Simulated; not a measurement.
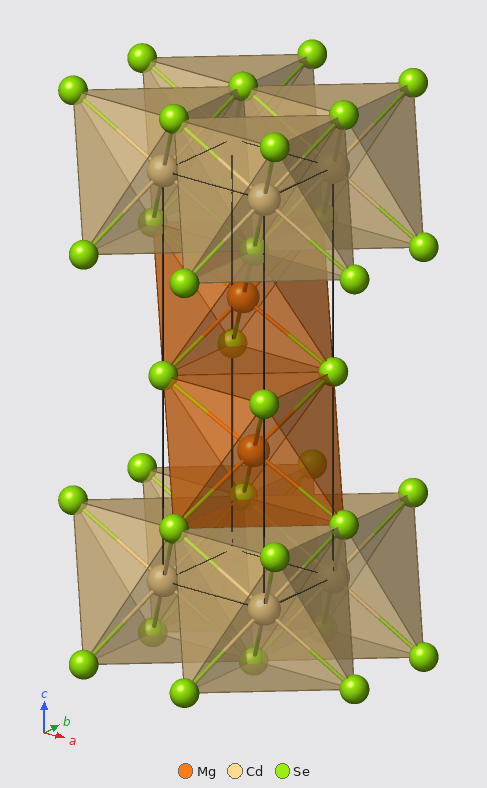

View slightly off an axis, drawn as a polyhedral model. The lines enclose the conventional unit cell; boundary atoms appear with their images. Some neighbours outside the box are added. Cell: a = 3.95 Å, b = 3.95 Å, c = 9.69 Å, α = 90.00°, β = 90.00°, γ = 120.00°.

Provenance: a structure type filled with these elements by a generator (whether the compound takes this form wasn't checked). Earlier steps of the study may have refined or changed the cell and positions. The program was used for an electronic-structure calculation on it.

### Caption:

The stoichiometry is Mg₂CdSe₃. Symmetry: P-3m1 (No. 164), primitive hexagonal lattice. The cell has 6 atoms, namely 2 Mg, 1 Cd, 3 Se. The polyhedra are CdSe6 octahedra and MgSe6 octahedra; they share corners and edges. Mg is linked to six Se in an octahedral arrangement at about 2.8 Å. The Cd atoms are each bonded to six Se in an octahedral arrangement at about 2.8 Å. Se takes two kinds of site: 1b with six Mg in an octahedral arrangement at about 2.8 Å; 2d with three Mg and three Cd in an octahedral arrangement (about 2.8 Å to Mg, 2.8 Å to Cd). The bonds build a three-dimensional framework.

Level of theory and settings: DFT PBE, scalar-relativistic, plane waves, PAW, a kinetic-energy cutoff of 420 eV, Brillouin-zone sampling on a 12×12×4 mesh, Gaussian smearing of 0.02 eV, no spin polarisation.

### Metal or not?

A semiconductor at this level, with a gap of 0.88 eV, indirect.

### How charged are the atoms, by the Bader scheme?

Mg +1.63 e; Cd +0.83 e; Se -1.63 to -1.23 e.

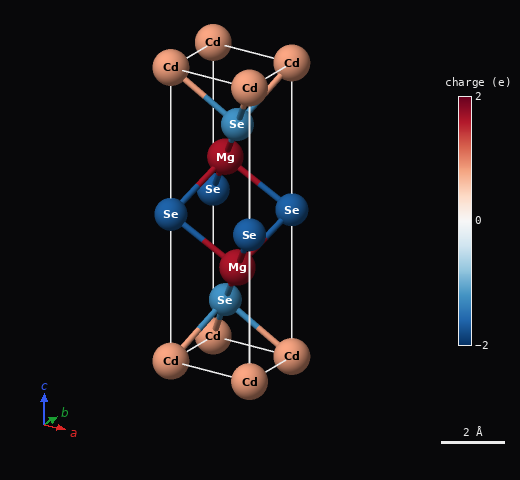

The atoms coloured by those charges. The run's cell of 6 atoms is drawn.

### Is the structure in equilibrium?

Yes. All forces vanish to within 0.01 eV/Å. The pressure is 0.0 GPa, close to zero.

Cost: the PBE single point behind this (6 atoms in its input) took 2.5 min (wall time) on one thread of Intel Xeon Platinum 8259CL (Skylake/Cascade Lake), with a peak memory of 1.1 GiB. The command was `dft run input.yaml --threads 1 --pin off --max-ram 2560MiB --backend cpu --events-out ev --progress --plain --runs-dir out`. The host was shared with other jobs. The program was a development build.
